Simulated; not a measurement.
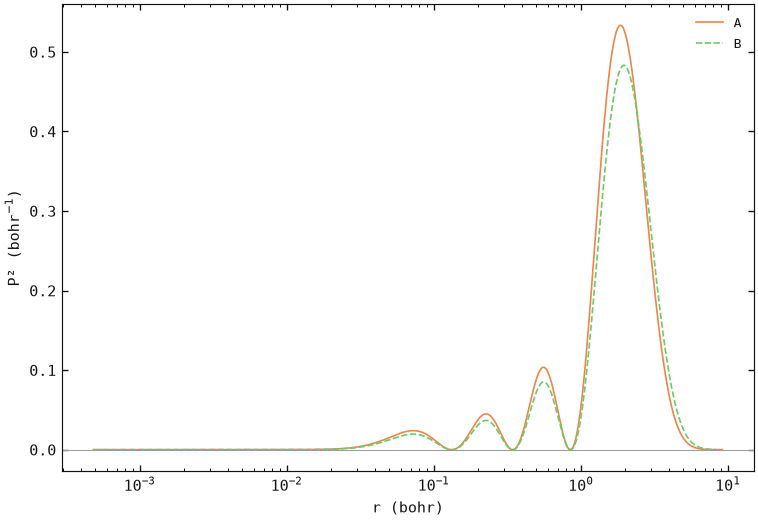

The Lr²⁺ ion was computed in two configurations: [Rn] 5f13 6d1 7s1 (high spin); [Rn] 5f14 6d1 (high spin). Theory: scalar-relativistic Kohn-Sham, LDA (Slater exchange, Perdew-Wang correlation), spin-polarised, spherical densities, point nucleus (computed with the in-house radial solver).

The plot shows P² of the 6d up orbital in both runs (large components where relativistic).

**Assign A and B.**

A is [Rn] 5f13 6d1 7s1 (high spin) (⟨r⟩ = 2.29 bohr, eigenvalue −18.0 eV); B is [Rn] 5f14 6d1 (high spin) (⟨r⟩ = 2.45 bohr, eigenvalue −15.1 eV). The orbital is smaller where the other electrons screen the nucleus less.

Run times: of two timed runs behind this, the shorter took 0.4 s of wall time and the longer 0.5 s, on one thread (processor not recorded).
